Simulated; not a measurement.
## Run report: YbC, geometry relaxation (part 2 of 3)

The same run, continued: YbC (4 atoms in the cell); DFT PBE+U, scalar-relativistic, plane waves, PAW, Ueff = 6 eV on Yb f, spin-polarised; cutoff 420 eV, 6×6×4 k-mesh, Gaussian smearing of 0.05 eV, collinear spins. The structure was built on a prototype by a generator; it need not be a known phase. It belongs to a series of runs on one base structure; here: volume 17.021 Å³/atom.

Geometry of the input (Å; fractional positions):
```
4.3426  0.0000  0.0000
0.0000  4.3426  0.0000
0.0000  0.0000  3.6103
Yb 0.5000  0.0000  0.2819
Yb 0.0000  0.5000  0.7181
C  0.0000  0.0000  0.0000
C  0.5000  0.5000  0.0000
```

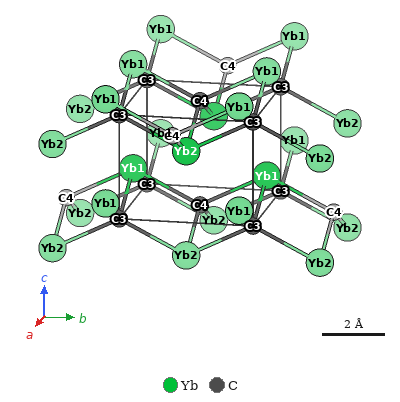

Fig. 1: The geometry at step 5 of the log (ball-and-stick view of the cell of the calculation, seen slightly off an axis; neighbours outside the cell are drawn fainter; atoms are numbered from 1 in the order of the input).

**The program's output, continued**
```
SCF iter   1: F=—  HF=-28087.449366 eV  |F-HF|=—  |Δ(HF+E_count)|=         —  Δρ=9.66e-3 (↑9.41e-3 ↓9.66e-3)  dr2=3.18e-1  dr2_m=3.80e-4  M=0.000 μB ∫|m|=0.005 μB  β_m=0.30  ethr=5.87e-4  ⟨swp⟩=1.9  Hψ=13273  notcnv=0
preconditioner: auto → Kerker (q_TF=auto, 2.641 Å⁻¹)  [metal: Δε(μ)=0.011 eV  Ē_g=10.260 eV  σ=0.050 eV  W_gap=0.13  n_scr=18 (ndim 8)  ℏωp=32.5 eV  f_vac=0.000  D(μ)=4.78/eV (n_scr^D=48)]
spin=Collinear: Kerker preconditioning applied to the charge; magnetization (m = ρ↑ − ρ↓) channel mixes plain (no charge-response kernel on spin).
SCF iter   2: F=—  HF=-28087.424456 eV  |F-HF|=—  |Δ(HF+E_count)|=   2.49e-2  Δρ=6.00e-3 (↑6.00e-3 ↓5.84e-3)  dr2=8.49e-2  dr2_m=1.99e-4  M=0.000 μB ∫|m|=0.004 μB  β_m=0.26  ethr=5.69e-4  ⟨swp⟩=3.0  Hψ=3742  notcnv=0
SCF iter   3: F=—  HF=-28087.405943 eV  |F-HF|=—  |Δ(HF+E_count)|=   1.85e-2  Δρ=4.12e-3 (↑4.06e-3 ↓4.12e-3)  dr2=6.62e-2  dr2_m=1.48e-4  M=0.000 μB ∫|m|=0.003 μB  β_m=0.33  ethr=1.52e-4  ⟨swp⟩=3.0  Hψ=4044  notcnv=0  defer=94
SCF iter   4: F=—  HF=-28087.394524 eV  |F-HF|=—  |Δ(HF+E_count)|=   1.14e-2  Δρ=1.64e-3 (↑1.64e-3 ↓1.58e-3)  dr2=1.06e-2  dr2_m=3.35e-5  M=0.000 μB ∫|m|=0.002 μB  β_m=0.63  ethr=1.18e-4  ⟨swp⟩=3.0  Hψ=3380  notcnv=0  defer=94
SCF iter   5: F=—  HF=-28087.392245 eV  |F-HF|=—  |Δ(HF+E_count)|=   2.28e-3  Δρ=6.46e-4 (↑6.46e-4 ↓6.37e-4)  dr2=2.13e-3  dr2_m=1.47e-6  M=0.000 μB ∫|m|=0.000 μB  β_m=0.61  ethr=1.89e-5  ⟨swp⟩=2.8  Hψ=3726  notcnv=0  defer=94
SCF iter   6: F=—  HF=-28087.391716 eV  |F-HF|=—  |Δ(HF+E_count)|=   5.28e-4  Δρ=2.27e-4 (↑2.26e-4 ↓2.27e-4)  dr2=1.66e-4  dr2_m=7.07e-8  M=0.000 μB ∫|m|=0.000 μB  β_m=0.80  ethr=3.81e-6  ⟨swp⟩=2.1  Hψ=3297  notcnv=0  defer=94
SCF iter   7: F=—  HF=-28087.391691 eV  |F-HF|=—  |Δ(HF+E_count)|=   2.50e-5  Δρ=6.38e-5 (↑6.38e-5 ↓6.25e-5)  dr2=1.23e-5  dr2_m=5.56e-9  M=0.000 μB ∫|m|=0.000 μB  β_m=0.80  ethr=2.96e-7  ⟨swp⟩=2.1  Hψ=3410  notcnv=0  defer=94
Mixer restart at iter 7: flushing history
SCF iter   8: F=—  HF=-28087.391876 eV  |F-HF|=—  |Δ(HF+E_count)|=         —  Δρ=5.66e-5 (↑5.66e-5 ↓5.50e-5)  dr2=1.07e-5  dr2_m=3.82e-9  M=0.000 μB ∫|m|=0.000 μB  β_m=0.80  ethr=2.19e-8  ⟨swp⟩=2.1  Hψ=2868  notcnv=0  defer=94
SCF iter   9: F=—  HF=-28087.392573 eV  |F-HF|=—  |Δ(HF+E_count)|=   6.97e-4  Δρ=2.17e-4 (↑2.17e-4 ↓2.16e-4)  dr2=1.28e-4  dr2_m=4.80e-10  M=0.000 μB ∫|m|=0.000 μB  β_m=0.90  ethr=1.91e-8  ⟨swp⟩=2.9  Hψ=3920  notcnv=0  defer=94
SCF iter  10: F=—  HF=-28087.392826 eV  |F-HF|=—  |Δ(HF+E_count)|=   2.53e-4  Δρ=6.53e-4 (↑6.53e-4 ↓6.53e-4)  dr2=1.00e-3  dr2_m=7.62e-11  M=0.000 μB ∫|m|=0.000 μB  β_m=0.58  ethr=1.91e-8  ⟨swp⟩=4.0  Hψ=6017  notcnv=0  defer=94  recentre
SCF iter  11: F=—  HF=-28087.392607 eV  |F-HF|=—  |Δ(HF+E_count)|=   2.19e-4  Δρ=1.33e-4 (↑1.33e-4 ↓1.33e-4)  dr2=4.94e-5  dr2_m=5.65e-11  M=0.000 μB ∫|m|=0.000 μB  β_m=0.53  ethr=1.91e-8  ⟨swp⟩=4.0  Hψ=5560  notcnv=0  defer=94
SCF iter  12: F=—  HF=-28087.392599 eV  |F-HF|=—  |Δ(HF+E_count)|=   7.69e-6  Δρ=1.60e-5 (↑1.59e-5 ↓1.60e-5)  dr2=6.66e-7  dr2_m=2.96e-11  M=0.000 μB ∫|m|=0.000 μB  β_m=0.77  ethr=1.91e-8  ⟨swp⟩=2.7  Hψ=4508  notcnv=0  defer=94
iter 13 did not close the SCF: its close was put off until two iterations running show no level that it waits for move by more than its bar (scf_convergence_deferred on its scf_iter line)
SCF iter  13: F=-28087.392599 eV  HF=-28087.392599 eV  |F-HF|=1.13e-7  |Δ(HF+E_count)|=   3.55e-7  Δρ=8.52e-6 (↑8.52e-6 ↓8.41e-6)  dr2=1.76e-7  dr2_m=2.28e-11  M=0.000 μB ∫|m|=0.000 μB  β_m=0.88  ethr=7.14e-10  ⟨swp⟩=12.4  Hψ=12575  notcnv=0
iter 14 did not close the SCF: its close was put off until two iterations running show no level that it waits for move by more than its bar (scf_convergence_deferred on its scf_iter line)
SCF iter  14: F=-28087.392599 eV  HF=-28087.392599 eV  |F-HF|=3.49e-9  |Δ(HF+E_count)|=   2.20e-8  Δρ=2.68e-6 (↑2.62e-6 ↓2.68e-6)  dr2=2.43e-8  dr2_m=1.41e-11  M=0.000 μB ∫|m|=0.000 μB  β_m=0.94  ethr=3.13e-10  ⟨swp⟩=4.0  Hψ=9413  notcnv=0
SCF iter  15: F=-28087.392599 eV  HF=-28087.392599 eV  |F-HF|=1.23e-9  |Δ(HF+E_count)|=   1.77e-9  Δρ=9.02e-7 (↑8.87e-7 ↓9.02e-7)  dr2=2.84e-9  dr2_m=1.03e-11  M=0.000 μB ∫|m|=0.000 μB  ethr=4.35e-11  ⟨swp⟩=2.4  Hψ=7522  notcnv=0
the starting moments were not kept: the SCF closed with an absolute magnetisation of 6.0e-5 μB, where they sum to 0.1 μB in size (2 sites). That is at most 0.1 of that sum. Measured as dr2_m measures the in/out step, that magnetisation stands 5.9e-10 eV from none, at or under the dr2_threshold of 4.0e-7 eV: it is no larger than a step whose dr2_m would equal this threshold.
SCF 2 converged in 15 iterations: F = -28087.392599 eV  dr2 = 2.84e-9
[... from here on the iterations of each SCF are left out, up to the last one ...]
relax step   2: F+E_penalty+E_count = -28087.39259928 eV  Δ(F+E_penalty+E_count) = -6.322e-2 eV  max|allowed force component| = 1.402e-1 eV/Å  Δτ_max = 0.1380 Å  P = -5.028 GPa  Ω = 68.085 Å³  energy of the carried Pulay correction = +2.383e-17 eV  fix = [volume]  reactions: volume -5.028 GPa  (15 SCF iters, dr2 threshold 4.00e-7 eV, accepted)
Basis set: ecut = 420 eV, 1347 PW (Γ), exchange–correlation on 60×60×50 points (8 copies of the dense FFT grid, shifted against one another)
preconditioner: auto → Kerker (q_TF=auto, 2.641 Å⁻¹)  [metal: Δε(μ)=0.045 eV  Ē_g=10.155 eV  σ=0.050 eV  W_gap=0.44  n_scr=18 (ndim 8)  ℏωp=32.5 eV  f_vac=0.000  D(μ)=3.82/eV (n_scr^D=38)]
spin=Collinear: Kerker preconditioning applied to the charge; magnetization (m = ρ↑ − ρ↓) channel mixes plain (no charge-response kernel on spin).
the starting moments were not kept: the SCF closed with an absolute magnetisation of 3.0e-6 μB, where they sum to 0.1 μB in size (2 sites). That is at most 0.1 of that sum. Measured as dr2_m measures the in/out step, that magnetisation stands 2.1e-12 eV from none, at or under the dr2_threshold of 4.0e-7 eV: it is no larger than a step whose dr2_m would equal this threshold.
SCF 3 converged in 11 iterations: F = -28087.406135 eV  dr2 = 1.27e-7
relax step   3: F+E_penalty+E_count = -28087.40613464 eV  Δ(F+E_penalty+E_count) = -1.354e-2 eV  max|allowed force component| = 5.033e-3 eV/Å  Δτ_max = 0.0093 Å  P = -5.189 GPa  Ω = 68.085 Å³  energy of the carried Pulay correction = +8.579e-16 eV  fix = [volume]  reactions: volume -5.189 GPa  (11 SCF iters, dr2 threshold 4.00e-7 eV, accepted)
Basis set: ecut = 420 eV, 1331 PW (Γ), exchange–correlation on 60×60×50 points (8 copies of the dense FFT grid, shifted against one another)
preconditioner: auto → Kerker (q_TF=auto, 2.641 Å⁻¹)  [metal: Δε(μ)=0.012 eV  Ē_g=10.158 eV  σ=0.050 eV  W_gap=0.13  n_scr=18 (ndim 8)  ℏωp=32.5 eV  f_vac=0.000  D(μ)=3.80/eV (n_scr^D=30)]
spin=Collinear: Kerker preconditioning applied to the charge; magnetization (m = ρ↑ − ρ↓) channel mixes plain (no charge-response kernel on spin).
the starting moments were not kept: the SCF closed with an absolute magnetisation of 5.3e-7 μB, where they sum to 0.1 μB in size (2 sites). That is at most 0.1 of that sum. Measured as dr2_m measures the in/out step, that magnetisation stands 6.0e-14 eV from none, at or under the dr2_threshold of 4.0e-7 eV: it is no larger than a step whose dr2_m would equal this threshold.
SCF 4 converged in 11 iterations: F = -28087.407652 eV  dr2 = 1.22e-8
relax step   4: F+E_penalty+E_count = -28087.40765217 eV  Δ(F+E_penalty+E_count) = -1.518e-3 eV  max|allowed force component| = 5.757e-3 eV/Å  Δτ_max = 0.0045 Å  P = -5.005 GPa  Ω = 68.085 Å³  energy of the carried Pulay correction = +1.906e-16 eV  fix = [volume]  reactions: volume -5.005 GPa  (11 SCF iters, dr2 threshold 4.00e-7 eV, accepted)
Basis set: ecut = 420 eV, 1331 PW (Γ), exchange–correlation on 60×60×48 points (8 copies of the dense FFT grid, shifted against one another)
Initial wavefunctions: pseudopotential atomic-orbital guess (no wavefunctions were taken with the density)
iter 1 solved again at ethr=4.63e-8 eV; its pass at ethr=3.10e-3 eV (dr2=2.59e-5 eV) is discarded
SCF iter   1: F=—  HF=-28087.408056 eV  |F-HF|=—  |Δ(HF+E_count)|=         —  Δρ=3.84e-5 (↑3.84e-5 ↓3.84e-5)  dr2=4.14e-7  dr2_m=2.48e-14  M=0.000 μB ∫|m|=0.000 μB  β_m=0.30  ethr=4.63e-8  ⟨swp⟩=5.0  Hψ=17248  notcnv=0
preconditioner: auto → Kerker (q_TF=auto, 2.641 Å⁻¹)  [metal: Δε(μ)=0.012 eV  Ē_g=10.163 eV  σ=0.050 eV  W_gap=0.14  n_scr=18 (ndim 8)  ℏωp=32.5 eV  f_vac=0.000  D(μ)=3.78/eV (n_scr^D=30)]
spin=Collinear: Kerker preconditioning applied to the charge; magnetization (m = ρ↑ − ρ↓) channel mixes plain (no charge-response kernel on spin).
SCF iter   2: F=—  HF=-28087.408058 eV  |F-HF|=—  |Δ(HF+E_count)|=   2.36e-6  Δρ=2.80e-5 (↑2.80e-5 ↓2.80e-5)  dr2=2.38e-7  dr2_m=1.60e-14  M=0.000 μB ∫|m|=0.000 μB  β_m=0.48  ethr=7.39e-10  ⟨swp⟩=2.4  Hψ=3764  notcnv=0
SCF iter   3: F=—  HF=-28087.408060 eV  |F-HF|=—  |Δ(HF+E_count)|=   1.83e-6  Δρ=1.76e-5 (↑1.76e-5 ↓1.76e-5)  dr2=2.20e-7  dr2_m=8.85e-15  M=0.000 μB ∫|m|=0.000 μB  β_m=0.49  ethr=4.24e-10  ⟨swp⟩=2.0  Hψ=3248  notcnv=0
SCF iter   4: F=—  HF=-28087.408061 eV  |F-HF|=—  |Δ(HF+E_count)|=   8.07e-7  Δρ=1.89e-6 (↑1.88e-6 ↓1.89e-6)  dr2=7.81e-9  dr2_m=6.40e-15  M=0.000 μB ∫|m|=0.000 μB  β_m=0.61  ethr=3.93e-10  ⟨swp⟩=2.0  Hψ=3228  notcnv=0
SCF iter   5: F=—  HF=-28087.408061 eV  |F-HF|=—  |Δ(HF+E_count)|=  1.60e-10  Δρ=4.49e-7 (↑4.49e-7 ↓4.49e-7)  dr2=7.16e-10  dr2_m=3.73e-15  M=0.000 μB ∫|m|=0.000 μB  β_m=0.81  ethr=1.40e-11  ⟨swp⟩=2.5  Hψ=3809  notcnv=0
SCF iter   6: F=—  HF=-28087.408061 eV  |F-HF|=—  |Δ(HF+E_count)|=  1.46e-11  Δρ=3.33e-7 (↑3.33e-7 ↓3.33e-7)  dr2=2.97e-10  dr2_m=2.93e-16  M=0.000 μB ∫|m|=0.000 μB  β_m=0.90  ethr=1.28e-12  ⟨swp⟩=2.5  Hψ=3851  notcnv=0
SCF iter   7: F=—  HF=-28087.408061 eV  |F-HF|=—  |Δ(HF+E_count)|=  2.91e-11  Δρ=1.11e-7 (↑1.11e-7 ↓1.10e-7)  dr2=3.83e-11  dr2_m=2.40e-16  M=0.000 μB ∫|m|=0.000 μB  β_m=0.90  ethr=1.00e-12  ⟨swp⟩=3.2  Hψ=7358  notcnv=0
Mixer restart at iter 7: flushing history
SCF iter   8: F=—  HF=-28087.408061 eV  |F-HF|=—  |Δ(HF+E_count)|=         —  Δρ=6.59e-8 (↑6.59e-8 ↓6.51e-8)  dr2=1.45e-11  dr2_m=3.09e-16  M=0.000 μB ∫|m|=0.000 μB  β_m=0.90  ethr=1.00e-12  ⟨swp⟩=1.0  Hψ=2040  notcnv=0
SCF iter   9: F=-28087.408061 eV  HF=-28087.408061 eV  |F-HF|=2.51e-9  |Δ(HF+E_count)|=   4.21e-9  Δρ=9.14e-7 (↑9.10e-7 ↓9.14e-7)  dr2=2.18e-9  dr2_m=3.51e-15  M=0.000 μB ∫|m|=0.000 μB  ethr=1.00e-12  ⟨swp⟩=4.0  Hψ=6416  notcnv=0
the starting moments were not kept: the SCF closed with an absolute magnetisation of 2.3e-7 μB, where they sum to 0.1 μB in size (2 sites). That is at most 0.1 of that sum. Measured as dr2_m measures the in/out step, that magnetisation stands 1.3e-14 eV from none, at or under the dr2_threshold of 2.6e-9 eV: it is no larger than a step whose dr2_m would equal this threshold.
SCF 5 converged in 9 iterations: F = -28087.408061 eV  dr2 = 2.18e-9
relax step   5: F+E_penalty+E_count = -28087.40806107 eV  Δ(F+E_penalty+E_count) = -4.089e-4 eV  max|allowed force component| = 5.903e-3 eV/Å  Δτ_max = 0.0000 Å  P = -4.997 GPa  Ω = 68.085 Å³  fix = [volume]  reactions: volume -4.997 GPa  stress off target by 1.38e-1 GPa on what of the cell is left free  SCF on the basis re-selected at this cell (its energy is not comparable with the rows above)  (9 SCF iters)
basis re-selected at this cell: Δ(F+E_penalty+E_count) = -4.089e-4 eV, ΔP = +0.008 GPa vs the last step (what re-selecting the basis moved, of the pressure what is left beyond the Pulay correction that the steps carried, after the strain that the cell walked since its last selection, with what the two solves' SCF thresholds leave and, on support functions, any second-order correction that the steps lacked; it is no measure of the basis error at this ecutwfc). The dense FFT grid was sized anew with the basis: this SCF ran on 30×30×24 points, the steps before it on 30×30×25, so part of this shift can come from that change (see relax.cell in the input reference). This SCF's stress stands 1.38e-1 GPa from its target on what of the cell is left free (relax.cell.stress_tol is 4.00e-1 GPa) and its largest allowed force component is 5.90e-3 eV/Å (relax.f_tol is 4.00e-2 eV/Å): within both
SCF converged after 9 iterations
Magnetization: 0.0000 μB (28.0000 up, 28.0000 down)
Absolute magnetization: 0.0000 μB (∫|ρ↑−ρ↓|, with the PAW one-centre terms)
Spin contamination: 0.0000 ħ² per cell (⟨S²⟩ above its minimum at these occupations)
Per-site moments (μB) at R_I (Å): [(4.869177249998183e-8, 1.0183407357221228), (4.869177262951696e-8, 1.0183407357221228), (4.907893864306016e-8, 1.0183407357221228), (4.9078938645379495e-8, 1.0183407357221228)]
Free energy (F): -28087.408061 eV
Harris-Foulkes:  -28087.408061 eV  (|F-HF|=2.51e-9)
Internal energy: -28087.403332 eV  (E = F + TS)
E sigma→0 (E₀):  -28087.405697 eV
Entropy (-TS):   -0.004729 eV (-1.182 meV/atom)
Fermi energy:    12.135009 eV
--- Per-component energies (eV) ---
  E_band       = 133.054885
  E_kinetic    = 879.677188
  E_local      = -11749.579401  (includes V_loc(G=0)·N_el)
  E_nonlocal   = 1149.529978
  E_hartree    = 5116.899819
  E_xc         = -422.754786
  E_vxc        = -525.833577  (∫ρ·V_xc dr)
  E_hubbard    = 1.362956  (on-site DFT+U / exact-exchange correction)
  E_vhub       = -79.873163  (the Hubbard potential's part of the band-sum identity)
  E_paw        = -14902.087561  (= ΣΔE_a)
  E_vpaw       = 225.340368  (= ΣTr[D̂ρ^β])
  E_aug_tail   = 0.000013  (compensation charges beyond the density's cutoff)
  E_ewald      = -8160.451539
  E_smearing   = -0.004729  (= −TS)
  E_closure    = -0.000000  (closes the sum)
  Σ components = -28087.408061   (vs F -28087.408061, Δ=0.00e0)
--- Specified on-site occupations, and those of the state reported ---
  electrons in the specified blocks: 27.5610 specified, 27.5331 found
  site 0 (l=f) ↓: largest change of an orbital's occupation 0.0069; electrons 6.8903 specified, 6.8833 found; spectral distance 0.0073
  site 1 (l=f) ↓: largest change of an orbital's occupation 0.0069; electrons 6.8903 specified, 6.8833 found; spectral distance 0.0073
  site 1 (l=f) ↑: largest change of an orbital's occupation 0.0069; electrons 6.8903 specified, 6.8833 found; spectral distance 0.0073
  site 0 (l=f) ↑: largest change of an orbital's occupation 0.0069; electrons 6.8903 specified, 6.8833 found; spectral distance 0.0073
--- Forces (eV/Å), atoms counted from 1 ---
  atom   1  Yb     0.00000000     0.00000000    -0.00590312
  atom   2  Yb     0.00000000     0.00000000     0.00590312
  atom   3  C      0.00000000     0.00000000     0.00000000
  atom   4  C      0.00000000     0.00000000     0.00000000
  max |Σ_I F_I| component: 0.00e0 eV/Å
--- Stress (GPa, compression-positive) ---
       -4.928569       0.000000       0.000000
        0.000000      -4.928569       0.000000
        0.000000       0.000000      -5.135211
  P = ⅓ Tr σ = -4.9974 GPa (-49.974 kbar)
--- Band table (eV; the first three rows and the last of 60) ---
  k-point 0 ↑: bands = ["-37.4423", "-37.3932", "-10.1120", "-10.1120", "-9.7898", "-9.6891", "-9.6891", "-9.6453", "2.0066", "3.7019", "10.4512", "10.4512", "10.5755", "10.5755", "10.6361", "10.7125", "10.7769", "10.7833", "10.7833", "10.8169", "10.8169", "10.8293", "10.9121", "10.9431", "11.2930", "11.2930", "11.3378", "12.9946", "13.6803", "13.6803", "15.0351", "15.7410", "16.1117", "16.6477"]
  k-point 1 ↑: bands = ["-37.4319", "-37.3912", "-10.0491", "-10.0491", "-9.9588", "-9.8357", "-9.7104", "-9.7104", "2.5672", "3.9815", "9.7643", "10.2714", "10.2714", "10.6079", "10.6079", "10.6880", "10.7072", "10.7518", "10.7806", "10.8057", "10.8057", "10.8293", "10.8293", "10.9464", "10.9689", "11.0278", "11.0278", "11.6938", "13.2652", "13.2652", "15.6766", "16.6942", "17.4664", "18.2710"]
  k-point 2 ↑: bands = ["-37.4207", "-37.3893", "-10.1261", "-10.0140", "-9.9706", "-9.9706", "-9.7472", "-9.7472", "3.2492", "4.3188", "8.5653", "10.0001", "10.0200", "10.0200", "10.6227", "10.6227", "10.7060", "10.7290", "10.7320", "10.8253", "10.8253", "10.8332", "10.8635", "10.8635", "10.8814", "10.8814", "11.0077", "11.1699", "12.8715", "12.8715", "16.8338", "18.3765", "18.3765", "18.6816"]
  k-point 29 ↓: bands = ["-37.4044", "-37.4044", "-10.0520", "-10.0520", "-10.0471", "-10.0471", "-9.7814", "-9.7814", "3.9176", "3.9176", "9.9583", "9.9583", "10.3014", "10.3014", "10.7484", "10.7484", "10.7568", "10.7568", "10.8298", "10.8298", "10.8378", "10.8378", "10.8582", "10.8582", "11.1330", "11.1330", "11.4975", "11.4975", "13.3794", "13.3794", "15.0445", "15.0445", "17.5620", "17.5620"]
Occupation matrices written to [file]
--- Relaxed structure (4 steps of the walk, 4 accepted, 1 SCFs on fresh bases) ---
  F+E_penalty+E_count = -28087.40806107 eV   max|allowed force component| = 5.903e-3 eV/Å   (the final SCF, on the basis selected at the relaxed cell)
  cell:  # Å, volume = 68.0855 Å³
    - [4.415810817837779, -2.0482133290589407e-34, 0.0]
    - [-2.0482133290589407e-34, 4.415810817837779, 0.0]
    - [0.0, 0.0, 3.4916732073382937]
  atoms:
    - { symbol: Yb, position: [0.49999999999999994, 3.46479579811222e-37, 0.31628987890717486] }
    - { symbol: Yb, position: [3.8112753779234234e-36, 0.49999999999999994, 0.683710121092825] }
    - { symbol: C, position: [-4.504234537545863e-36, -3.464795798112202e-37, -5.3344754518015e-35] }
    - { symbol: C, position: [0.49999999999999994, 0.49999999999999994, 0.0] }
--- Löwdin populations: 4 sites ---
  site symbol       q [e]    m [muB]
     0     Yb     23.7799     0.0000
     1     Yb     23.7799     0.0000
     2      C      4.2031     0.0000
     3      C      4.2031     0.0000
  spilling = 0.000610 (of n_electrons = 56.000000)
```

**File populations.tsv**
```
# site	symbol	l	j	q_up	q_dn
# orbitals = lowdin
# n_electrons = 56.000000
# spilling = 0.000610
# projection_atom_Yb: [Kr 4d10] 4f14 5s2 5p6 5d0 6s2
# projection_atom_C: [He] 2s2 2p2
0	Yb	0_5S	-	0.965821	0.965821
0	Yb	0_6S	-	0.162578	0.162578
0	Yb	1_5P	-	2.971430	2.971430
0	Yb	2_5D	-	0.887589	0.887589
0	Yb	3_4F	-	6.902516	6.902516
1	Yb	0_5S	-	0.965821	0.965821
1	Yb	0_6S	-	0.162578	0.162578
1	Yb	1_5P	-	2.971430	2.971430
1	Yb	2_5D	-	0.887589	0.887589
1	Yb	3_4F	-	6.902516	6.902516
2	C	0_2S	-	0.677610	0.677610
2	C	1_2P	-	1.423916	1.423916
3	C	0_2S	-	0.677610	0.677610
3	C	1_2P	-	1.423916	1.423916
```

**Trajectory as extended XYZ (Å, eV, eV/Å), 5 frames, from step=1 to step=5**
```
4
Lattice="4.3426 0.0000 0.0000 0.0000 4.3426 0.0000 0.0000 0.0000 3.6103" Properties=species:S:1:pos:R:3:forces:R:3 step=1 energy=-28087.32938 pressure_GPa=-1.66
Yb    2.1713    0.0000    1.0177    0.0000   0.0000   0.5460
Yb    0.0000    2.1713    2.5926    0.0000   0.0000  -0.5460
C     0.0000    0.0000    0.0000    0.0000   0.0000   0.0000
C     2.1713    2.1713    0.0000    0.0000   0.0000   0.0000
4
Lattice="4.3740 0.0000 0.0000 0.0000 4.3740 0.0000 0.0000 0.0000 3.5588" Properties=species:S:1:pos:R:3:forces:R:3 step=2 energy=-28087.39260 pressure_GPa=-5.03
Yb    2.1870    0.0000    1.1392    0.0000   0.0000  -0.1402
Yb    0.0000    2.1870    2.4196    0.0000   0.0000   0.1402
C     0.0000    0.0000    0.0000    0.0000   0.0000   0.0000
C     2.1870    2.1870    0.0000    0.0000   0.0000   0.0000
4
Lattice="4.4334 0.0000 0.0000 0.0000 4.4334 0.0000 0.0000 0.0000 3.4640" Properties=species:S:1:pos:R:3:forces:R:3 step=3 energy=-28087.40614 pressure_GPa=-5.19
Yb    2.2167    0.0000    1.0999    0.0000   0.0000   0.0050
Yb    0.0000    2.2167    2.3641    0.0000   0.0000  -0.0050
C     0.0000    0.0000    0.0000    0.0000   0.0000   0.0000
C     2.2167    2.2167    0.0000    0.0000   0.0000   0.0000
```

Cost: the PBE+U fixed-volume relaxation behind this (4 atoms in its input) needed 48 s of wall time on 2 threads of Arm Neoverse V1, with a peak memory of 0.49 GiB. Command: `dft run input.yaml --threads 2 --pin off --max-ram 2662MiB --backend cpu --events-out ev --progress --plain --runs-dir out`. The host was shared, and the program was a development build.
